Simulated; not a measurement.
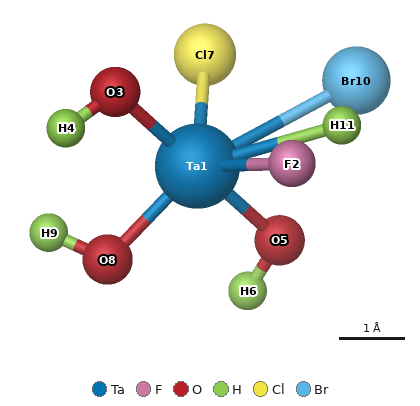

The input geometry (ball-and-stick view, seen at a tilt; atoms are numbered from 1 in the order of the input). Sticks mark near contacts.

**Geometry relaxation of TaH4BrClO3F (part 1 of 2)**

TaH4BrClO3F, computed with RHF/def2-SVP.

The run did not end well. The input holds or restrains some coordinates. It belongs to a series of runs on one base structure; here: pulled along the bonds that form and break, towards end B.

## Input
```yaml
crystal:
  periodic: [false, false, false]
  atoms:
    - { symbol: Ta, position_ang: [0.0, 0.0, 0.0] }
    - { symbol: F, position_ang: [2.28, 0.0, 0.0] }
    - { symbol: O, position_ang: [0.0, 0.0, 2.02] }
    - { symbol: H, position_ang: [-0.2547, -0.9174, 2.3571] }
    - { symbol: O, position_ang: [0.0, 0.0, -2.02] }
    - { symbol: H, position_ang: [-0.6343, -0.71, -2.3571] }
    - { symbol: Cl, position_ang: [-1.235, 2.139, 0.0] }
    - { symbol: O, position_ang: [-1.01, -1.7493, 0.0] }
    - { symbol: H, position_ang: [-1.6563, -1.7655, 0.776] }
    - { symbol: Br, position_ang: [0.9302, 2.4915, -1.2766] }
    - { symbol: H, position_ang: [2.1654, 1.1307, -0.5793] }
basis:
  gaussian: { orbitals: def2-SVP }
hamiltonian:
  xc: hf
relax:
  f_tol: 0.15
  max_steps: 25
  restrain:
    - { distance: [0, 9], at: 2.65, k: 30.0 }
    - { distance: [10, 1], at: 0.92, k: 30.0 }
    - { distance: [0, 1], at: 3.13, k: 30.0 }
    - { distance: [10, 9], at: 2.75, k: 30.0 }
```

Run on 4 threads of Arm Neoverse V2, 24 GiB of memory available, shared host.

Launched with:
```bash
dft run input.yaml --threads 4 --pin off --max-ram 5120MiB --backend cpu --events-out ev --progress --plain --runs-dir out
```

## What the program printed
```
The last accepted step is kept in [file] (removed where the run ends without a failure and the disk answers)
Engine: dft, aarch64-unknown-linux-gnu
Functional definition: HF
  exchange = exact_x
  correlation = 0
1623 factors; integrals over basis functions are off by at most 3.5e-4 eV
mean field evaluation 1: about -92886.8738 eV, gradient 7.4e1 eV
mean field evaluation 2: about -92887.0546 eV, gradient 7.4e1 eV
mean field evaluation 4: about -92898.7485 eV, gradient 8.0e0 eV
mean field evaluation 8: about -92898.9592 eV, gradient 9.3e-1 eV
mean field evaluation 16: about -92874.2988 eV, gradient 7.8e1 eV
mean field evaluation 32: about -92898.9649 eV, gradient 2.0e-1 eV
mean field -92898.96538557 eV, -3413.9740087392 hartree, gradient 3.2e-5 eV, S^2 0.000000; 0 other end points of the search recorded, 0 dependent functions left out
the calculation of the forces begins
reference -92898.96538557 eV, -3413.9740087392 hartree; 51, 51 occupied and 107, 107 virtual orbitals, 1623 factors
relax step   1: F+E_penalty+E_count = -92898.96538557 eV  Δ(F+E_penalty+E_count) = +0.000e0 eV  max|allowed force component| = 6.449e0 eV/Å  E_restraint = 23.31296820 eV  max|allowed force component, restraints' pulls added| = 2.640e1 eV/Å  Δτ_max = 0.0000 Å  (61 SCF iters, accepted)
  distance Ta 0 - Br 9 = 2.9500 Å
  distance H 10 - F 1 = 1.2756 Å
  distance Ta 0 - F 1 = 2.2800 Å
  distance H 10 - Br 9 = 1.9656 Å
these checks for a lower state are left out or cut short: starts, cluster_reference, orbital_swaps, neighbouring_geometries, increment
1623 factors; integrals over basis functions are off by at most 7.1e-4 eV
mean field -92899.97068065 eV, -3414.0109526523 hartree, gradient 1.5e-5 eV, S^2 0.000000; 0 other end points of the search recorded, 0 dependent functions left out
[... from here on the field's lines of each further geometry are left out, up to the last ...]
relax step   2: F+E_penalty+E_count = -92899.97068065 eV  Δ(F+E_penalty+E_count) = -1.005e0 eV  max|allowed force component| = 4.862e0 eV/Å  E_restraint = 10.10956898 eV  max|allowed force component, restraints' pulls added| = 1.845e1 eV/Å  Δτ_max = 0.1925 Å  (48 SCF iters, accepted)
relax step   3: F+E_penalty+E_count = -92900.75920927 eV  Δ(F+E_penalty+E_count) = -7.885e-1 eV  max|allowed force component| = 4.817e0 eV/Å  E_restraint = 3.30991707 eV  max|allowed force component, restraints' pulls added| = 9.106e0 eV/Å  Δτ_max = 0.1912 Å  (49 SCF iters, accepted)
relax step   4: F+E_penalty+E_count = -92901.91975267 eV  Δ(F+E_penalty+E_count) = -1.161e0 eV  max|allowed force component| = 3.866e0 eV/Å  E_restraint = 0.70943908 eV  max|allowed force component, restraints' pulls added| = 3.866e0 eV/Å  Δτ_max = 0.1962 Å  (44 SCF iters, accepted)
relax step   5: F+E_penalty+E_count = -92903.03178370 eV  Δ(F+E_penalty+E_count) = -1.112e0 eV  max|allowed force component| = 2.387e0 eV/Å  E_restraint = 0.11286882 eV  max|allowed force component, restraints' pulls added| = 2.387e0 eV/Å  Δτ_max = 0.1949 Å  (47 SCF iters, accepted)
relax step   6: F+E_penalty+E_count = -92903.89861610 eV  Δ(F+E_penalty+E_count) = -8.668e-1 eV  max|allowed force component| = 1.326e0 eV/Å  E_restraint = 0.01945004 eV  max|allowed force component, restraints' pulls added| = 1.326e0 eV/Å  Δτ_max = 0.1947 Å  (39 SCF iters, accepted)
relax step   7: F+E_penalty+E_count = -92904.47343504 eV  Δ(F+E_penalty+E_count) = -5.748e-1 eV  max|allowed force component| = 7.485e-1 eV/Å  E_restraint = 0.00171728 eV  max|allowed force component, restraints' pulls added| = 9.092e-1 eV/Å  Δτ_max = 0.1948 Å  (39 SCF iters, accepted)
relax step   8: F+E_penalty+E_count = -92904.85735976 eV  Δ(F+E_penalty+E_count) = -3.839e-1 eV  max|allowed force component| = 6.296e-1 eV/Å  E_restraint = 0.00011311 eV  max|allowed force component, restraints' pulls added| = 6.079e-1 eV/Å  Δτ_max = 0.1949 Å  (40 SCF iters, accepted)
relax step   9: F+E_penalty+E_count = -92905.11425723 eV  Δ(F+E_penalty+E_count) = -2.569e-1 eV  max|allowed force component| = 4.531e-1 eV/Å  E_restraint = 0.00196072 eV  max|allowed force component, restraints' pulls added| = 3.934e-1 eV/Å  Δτ_max = 0.1999 Å  (39 SCF iters, accepted)
relax step  10: F+E_penalty+E_count = -92905.23647364 eV  Δ(F+E_penalty+E_count) = -1.222e-1 eV  max|allowed force component| = 4.578e-1 eV/Å  E_restraint = 0.00281262 eV  max|allowed force component, restraints' pulls added| = 4.578e-1 eV/Å  Δτ_max = 0.1999 Å  (40 SCF iters, accepted)
relax step  11: F+E_penalty+E_count = -92905.29800743 eV  Δ(F+E_penalty+E_count) = -6.153e-2 eV  max|allowed force component| = 3.538e-1 eV/Å  E_restraint = 0.00206531 eV  max|allowed force component, restraints' pulls added| = 3.538e-1 eV/Å  Δτ_max = 0.2000 Å  (39 SCF iters, accepted)
relax step  12: F+E_penalty+E_count = -92905.33233119 eV  Δ(F+E_penalty+E_count) = -3.432e-2 eV  max|allowed force component| = 3.939e-1 eV/Å  E_restraint = 0.00191000 eV  max|allowed force component, restraints' pulls added| = 2.286e-1 eV/Å  Δτ_max = 0.2000 Å  (39 SCF iters, accepted)
relax step  13: F+E_penalty+E_count = -92905.17792499 eV  Δ(F+E_penalty+E_count) = +1.544e-1 eV  max|allowed force component| = 2.885e0 eV/Å  E_restraint = 0.00282662 eV  max|allowed force component, restraints' pulls added| = 2.885e0 eV/Å  Δτ_max = 0.1937 Å  (39 SCF iters, rejected (line search))
relax step  14: F+E_penalty+E_count = -92905.34963345 eV  Δ(F+E_penalty+E_count) = -1.730e-2 eV  max|allowed force component| = 2.679e-1 eV/Å  E_restraint = 0.00151649 eV  max|allowed force component, restraints' pulls added| = 1.306e-1 eV/Å  Δτ_max = 0.0968 Å  (39 SCF iters, accepted)
relax step  15: F+E_penalty+E_count = -92905.35616369 eV  Δ(F+E_penalty+E_count) = -6.530e-3 eV  max|allowed force component| = 5.253e-1 eV/Å  E_restraint = 0.00090037 eV  max|allowed force component, restraints' pulls added| = 5.253e-1 eV/Å  Δτ_max = 0.0977 Å  (40 SCF iters, accepted)
relax step  16: F+E_penalty+E_count = -92905.36631500 eV  Δ(F+E_penalty+E_count) = -1.015e-2 eV  max|allowed force component| = 2.850e-1 eV/Å  E_restraint = 0.00091651 eV  max|allowed force component, restraints' pulls added| = 2.733e-1 eV/Å  Δτ_max = 0.1500 Å  (39 SCF iters, accepted)
relax step  17: F+E_penalty+E_count = -92905.36760224 eV  Δ(F+E_penalty+E_count) = -1.287e-3 eV  max|allowed force component| = 3.700e-1 eV/Å  E_restraint = 0.00054358 eV  max|allowed force component, restraints' pulls added| = 3.700e-1 eV/Å  Δτ_max = 0.0960 Å  (41 SCF iters, accepted)
relax step  18: F+E_penalty+E_count = -92905.37824471 eV  Δ(F+E_penalty+E_count) = -1.064e-2 eV  max|allowed force component| = 2.218e-1 eV/Å  E_restraint = 0.00119982 eV  max|allowed force component, restraints' pulls added| = 9.296e-2 eV/Å  Δτ_max = 0.0975 Å  (41 SCF iters, accepted)
relax step  19: F+E_penalty+E_count = -92905.36216823 eV  Δ(F+E_penalty+E_count) = +1.608e-2 eV  max|allowed force component| = 1.100e0 eV/Å  E_restraint = 0.00103885 eV  max|allowed force component, restraints' pulls added| = 1.316e0 eV/Å  Δτ_max = 0.1762 Å  (40 SCF iters, rejected (line search))
relax step  20: F+E_penalty+E_count = -92905.37987586 eV  Δ(F+E_penalty+E_count) = -1.631e-3 eV  max|allowed force component| = 4.332e-1 eV/Å  E_restraint = 0.00059979 eV  max|allowed force component, restraints' pulls added| = 3.008e-1 eV/Å  Δτ_max = 0.0859 Å  (39 SCF iters, accepted)
relax step  21: F+E_penalty+E_count = -92905.39053305 eV  Δ(F+E_penalty+E_count) = -1.066e-2 eV  max|allowed force component| = 3.035e-1 eV/Å  E_restraint = 0.00091473 eV  max|allowed force component, restraints' pulls added| = 1.753e-1 eV/Å  Δτ_max = 0.1000 Å  (41 SCF iters, accepted)
relax step  22: F+E_penalty+E_count = -92905.38153977 eV  Δ(F+E_penalty+E_count) = +8.993e-3 eV  max|allowed force component| = 1.051e0 eV/Å  E_restraint = 0.00036870 eV  max|allowed force component, restraints' pulls added| = 1.051e0 eV/Å  Δτ_max = 0.1448 Å  (40 SCF iters, rejected (line search))
relax step  23: F+E_penalty+E_count = -92905.39962118 eV  Δ(F+E_penalty+E_count) = -9.088e-3 eV  max|allowed force component| = 2.564e-1 eV/Å  E_restraint = 0.00106793 eV  max|allowed force component, restraints' pulls added| = 1.723e-1 eV/Å  Δτ_max = 0.0723 Å  (41 SCF iters, accepted)
the calculation of the forces begins
reference -92905.40703377 eV, -3414.2107349444 hartree; 51, 51 occupied and 107, 107 virtual orbitals, 1623 factors
relax step  24: F+E_penalty+E_count = -92905.40703377 eV  Δ(F+E_penalty+E_count) = -7.413e-3 eV  max|allowed force component| = 4.439e-1 eV/Å  E_restraint = 0.00093874 eV  max|allowed force component, restraints' pulls added| = 4.439e-1 eV/Å  Δτ_max = 0.0732 Å  (41 SCF iters, accepted)
  distance Ta 0 - Br 9 = 2.6480 Å
  distance H 10 - F 1 = 0.9126 Å
  distance Ta 0 - F 1 = 3.1289 Å
  distance H 10 - Br 9 = 2.7484 Å
these checks for a lower state are left out or cut short: starts, cluster_reference, orbital_swaps, neighbouring_geometries, increment
1623 factors; integrals over basis functions are off by at most 1.1e-3 eV
mean field -92905.42233992 eV, -3414.2112974348 hartree, gradient 1.3e-5 eV, S^2 0.000000; 0 other end points of the search recorded, 0 dependent functions left out
the calculation of the forces begins
reference -92905.42233992 eV, -3414.2112974348 hartree; 51, 51 occupied and 107, 107 virtual orbitals, 1623 factors
relax step  25: F+E_penalty+E_count = -92905.42233992 eV  Δ(F+E_penalty+E_count) = -1.531e-2 eV  max|allowed force component| = 2.965e-1 eV/Å  E_restraint = 0.00110443 eV  max|allowed force component, restraints' pulls added| = 2.965e-1 eV/Å  Δτ_max = 0.1125 Å  (39 SCF iters, accepted)
```

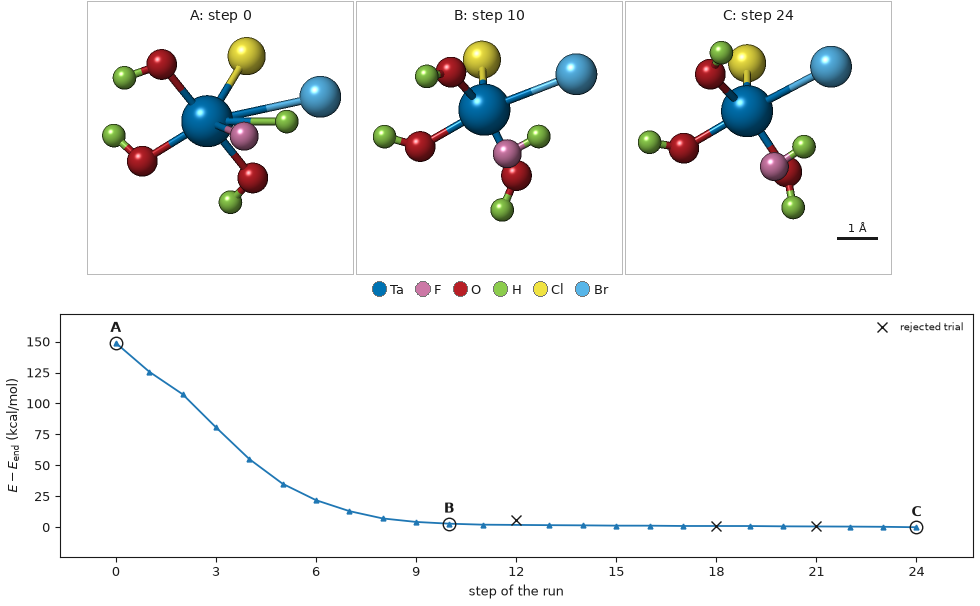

Frames of the restrained relaxation (ball-and-stick view, seen at a tilt) above the curves, on which the letters mark them (the first geometry is step 0 here and step 1 in the log).

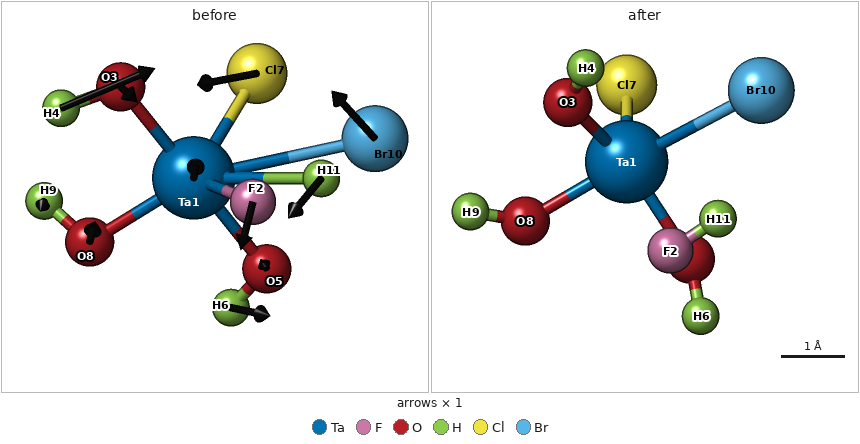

Before (left) and after (right) the restrained relaxation, at one scale (ball-and-stick view, seen at a tilt). The black arrows give the displacements, at true length. The relaxation stopped without meeting its thresholds, so the last structure isn't shown to be converged. The atom that moves furthest after the best rigid fit is H4 (1.71 Å). Largest moves by element: H 1.71 Å, Cl 1.49 Å, Br 1.17 Å, F 0.80 Å, Ta 0.74 Å, O 0.52 Å. Among the contacts that change: Ta1–F2 2.280 → 3.129 Å, Ta1–H11 2.511 → 3.271 Å, F2–H11 1.276 → 0.912 Å, Ta1–Br10 2.950 → 2.648 Å. New bonds form: F2–H11 (1.28 → 0.91 Å). Bonds break: Ta1–F2 (2.28 → 3.13 Å). Among the angles that change: Cl7–Ta1–Br10 55.0° → 96.9°, O3–Ta1–O5 180.0° → 140.5°, Ta1–O5–H6 109.5° → 148.4°. The energy falls by 148.9 kcal/mol in 24 geometry steps. Largest force component: 6.4 eV/Å at the start, 0.3 eV/Å at the end. The line search rejected the trial steps at points 12, 18, 21 (counted from 0) and went back. (Atoms are counted from 1 in the order of the input.)

```
  distance Ta 0 - Br 9 = 2.6484 Å
  distance H 10 - F 1 = 0.9118 Å
  distance Ta 0 - F 1 = 3.1289 Å
  distance H 10 - Br 9 = 2.7482 Å
Unfinished report: {"positions_ang":[[-0.6386849674496078,0.36159599539182113,-0.1261600098894025],[2.2786809766039497,-0.7254903311827097,-0.43843079569875376],[0.03646158495800482,0.09875163700274042,1.6320392160735397],[0.7199908667990488,0.5219431910521514,2.133892136953459],[-0.19695906072333283,0.017271474712316333,-1.903314747231657],[0.21492091359115978,-0.5567312117841505,-2.5384196391438474],[-2.568589212920606,1.6326099569820312,-0.06389736019579016],[-1.4189646960218707,-1.3404105068173287,0.07082482345096086],[-1.514855709325075,-1.8988948220113469,0.8294612349784067],[1.070986506263264,2.3836092909317554,-0.17579623236530464],[2.602312798225066,0.12474532572271937,-0.5000986269316108]],"unchecked":["starts","cluster_reference","orbital_swaps","neighbouring_geometries","increment"],"mean_field":{"relativity":"none","state":{"energy":{"ev":-92905.42233991512,"hartree":-3414.2112974348356},"converged":true,"gradient_ev":0.00001272086696721412,"stability":{"kind":"minimum","curvature_ev":33.88827728604783},"curvature_floor_ev":0.00030000000000000003,"spin_squared":-4.263256414560601e-14},"others":[],"fillings":{"estimated":0,"unestimated":0,"tried":0,"untried":0,"excluded_magnetic_sites":0},"n_dropped_functions":0,"n_trapped_functions":0,"passes":{"evaluations":5,"products":34},"factors":{"origin":"Cholesky decomposition","count":1623,"bound_ev":0.001077104608575151},"gradient_stop_ev":0.00009,"reference_kind":"stationary","symmetry":{"irreps":["A"],"axes":[[0.9996670140432676,-0.025676719192647513,-0.002562640302290092],[0.025598099632254515,0.9993061819470818,-0.027053502870475508],[0.0032555074925679104,0.026978895712159574,0.9996307022381407]],"occupied":[{"A":51},{"A":51}]},"held":{"pivots":1623,"left_out":0,"joined":0},"density_repulsion":{"missed_ev":0.000021096050255768364,"excess_ev":2.869949086365511e-8,"most_excess_ev":0.00027539999999999997,"are_drawn_again":false,"n_first_factors":1623,"energy_change_ev":0.0,"n_dropped_ends":0}},"factors":{"origin":"Cholesky decomposition","count":1623,"bound_ev":0.001077104608575151},"n_frozen":0,"n_occupied":[51,51],"n_virtual":[107,107],"reference":{"ev":-92905.42233991512,"hartree":-3414.2112974348356},"total":{"ev":-92905.42233991512,"hartree":-3414.2112974348356},"forces_ev_per_angstrom":[[0.1671661182690258,0.008883453785824695,0.06704879637687253],[0.044873467088895704,0.24852946234451437,-0.019105867742844],[0.06455880865566165,0.07595562914668229,0.00022976146644322124],[-0.12991149518991685,-0.03464967175466712,-0.11439729738686394],[0.0678859418333334,-0.29238507166374705,-0.17711846680727564],[-0.11229285993324933,0.2964653566498306,0.24170295884061835],[0.00986927548581389,0.023429034012819067,-0.005997683895578953],[-0.008633703303796536,-0.051570178726534695,0.01564623791988948],[0.00010491290636270947,0.0029820553164735773,-0.025020829711487322],[0.006706903457529907,-0.0745157240307024,-0.0016721607809582887],[-0.11032736926734765,-0.20312434509713537,0.01868455172400605]],"charge_distribution":{"dipole_moment_e_ang":[0.25581863569186886,-0.5902961284915772,0.07289021110871167],"mulliken_charges_e":[1.8027827465187105,-0.24168084937401346,-0.5843912083747451,0.25856325966499394,-0.5588610507303056,0.25820543390871376,-0.31980450882598177,-0.5641696694938165,0.2538294535925969,-0.5843279423411971,0.2798543354549359],"lowdin_charges_e":[-0.7670879675459918,0.13150826423822792,0.07000033441574516,0.00018563604453203375,0.09443969897279025,0.022309513546983184,0.30523627593049696,0.10191703199085378,0.010828225033068017,0.08102413789636387,-0.05036115052321177]},"n_threads":4,"memory_gib":4.261363637633622,"seconds":{"hamiltonian":2.035538016,"orbitals":0.0,"second_order":0.0,"solver_start":0.0,"cycles":0.0,"cycle":0.0,"perturbative":0.0,"full_ci_increment":0.0,"forces":0.0}}
this run last wrote the structure of step 25 to [file]
Error: geometry relaxation did not converge after 25 steps: max|allowed force component| = 2.96e-1 eV/Å without the restraints, 2.96e-1 eV/Å with the forces of `relax.restrain` added, the figure compared with `relax.f_tol` (threshold 1.5e-1). Raise `relax.max_steps` over both its present limit and 25, loosen `relax.f_tol`, or start from a geometry closer to equilibrium; or lower a very stiff `relax.restrain[].k`, which can take fewer steps but ends farther from `at`. Where this run's directory can be resumed (`checkpoint.write`), a resume goes on for up to `relax.max_steps` more
```

## Trajectory as extended XYZ (Å, eV, eV/Å), 25 frames, from step=1 to step=25
```
11
Properties=species:S:1:pos:R:3:forces:R:3 step=1 energy=-92898.96539
Ta    0.0000    0.0000    0.0000    0.0425   2.7010  -1.3296
F     2.2800    0.0000    0.0000   -2.8164   2.1305  -1.1379
O     0.0000    0.0000    2.0200   -0.8240  -3.4502  -2.0155
H    -0.2547   -0.9174    2.3571    1.0018   2.8558  -0.2951
O     0.0000    0.0000   -2.0200   -2.5706  -4.0048   2.0782
H    -0.6343   -0.7100   -2.3571    1.9293   1.9071   0.4457
Cl   -1.2350    2.1390    0.0000   -4.0413  -3.3854   2.9624
O    -1.0100   -1.7493    0.0000   -0.4318   3.0498   2.3273
H    -1.6563   -1.7655    0.7760    1.6471  -0.3903  -2.3396
Br    0.9302    2.4915   -1.2766    6.4490  -0.7598  -0.8531
H     2.1654    1.1307   -0.5793   -0.3855  -0.6536   0.1572
11
Properties=species:S:1:pos:R:3:forces:R:3 step=2 energy=-92899.97068
Ta   -0.1409    0.1005   -0.0409    0.5518   1.7915   0.0686
F     2.4305    0.0313   -0.0165   -2.3727   4.0377  -2.1105
O    -0.0071   -0.0206    1.9884   -0.5638  -2.1045  -2.3671
H    -0.2473   -0.9006    2.3577    0.8394   1.8897  -0.2162
O    -0.0181   -0.0290   -2.0009   -1.8997  -2.7142   1.6746
H    -0.6262   -0.7042   -2.3588    1.1660   0.7150   0.0012
Cl   -1.2909    2.1086    0.0351   -4.1212  -2.5251   2.5541
O    -1.0074   -1.7136    0.0135   -0.5567   2.7454   1.2254
H    -1.6473   -1.7703    0.7612    1.1209  -0.3547  -1.5264
Br    0.8619    2.5260   -1.3089    4.8624  -0.0977  -0.9158
H     2.2780    0.9909   -0.5099    0.9736  -3.3831   1.6120
11
Properties=species:S:1:pos:R:3:forces:R:3 step=3 energy=-92900.75921
Ta   -0.2484    0.1963   -0.0709    1.5675  -0.7487   0.9861
F     2.5540    0.0728   -0.0404   -0.7825  -1.5413   0.7762
O    -0.0119   -0.0358    1.9521   -0.3787  -0.7209  -2.6720
H    -0.2365   -0.8836    2.3549    0.6616   1.0316  -0.1649
O    -0.0380   -0.0542   -1.9814   -1.2287  -1.4768   1.4325
H    -0.6172   -0.7070   -2.3629    0.4795  -0.2760  -0.3449
Cl   -1.3536    2.0848    0.0676   -4.8168  -0.5266   2.2807
O    -1.0145   -1.6738    0.0176   -0.4167   2.6513   0.3074
H    -1.6374   -1.7753    0.7492    0.6126  -0.3324  -0.8061
Br    0.7988    2.5411   -1.3277    3.9448   0.0881  -0.7391
H     2.3899    0.8535   -0.4380    0.3573   1.8517  -1.0560
```

Timing: the run behind this (11 atoms in its input) lasted 59 s of wall time on 4 threads of Arm Neoverse V2. The machine was shared, and the program was a development build.
